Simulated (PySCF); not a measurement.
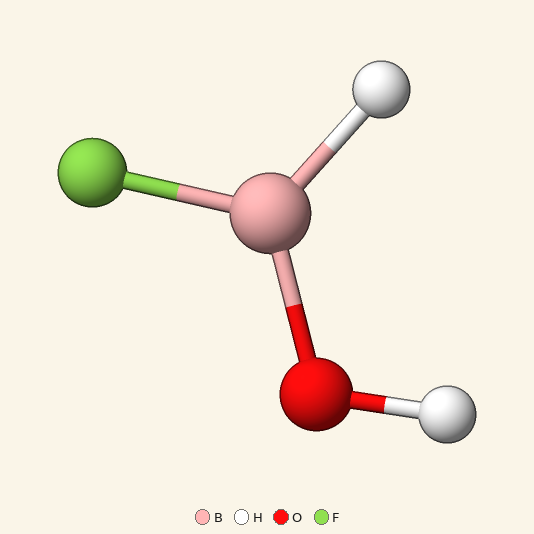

The picture shows a molecular structure as a ball-and-stick model. Every bond is drawn as one stick, whatever its order.

The geometry was computed by an optimisation with PBE0-D4/def2-TZVP. No frequency run is at hand to confirm it as a minimum.

Count the atoms of each element.

Answer. BFH2O, 5 atoms: 1 boron, 1 fluorine, 2 hydrogen and 1 oxygen.

How many atoms are distinct by symmetry?

Answer. 5: 1 B, 1 H, 1 O, 1 H, 1 F.

Count the bonded pairs by element.

Answer. 1 B–H, 1 B–O, 1 O–H, 1 B–F. Sticks follow a distance rule.

The PBE0-D4/def2-TZVP run behind this (5 atoms in its input) took 45 s on 4 threads of Arm Neoverse V2. The host was shared, so the time is rough.
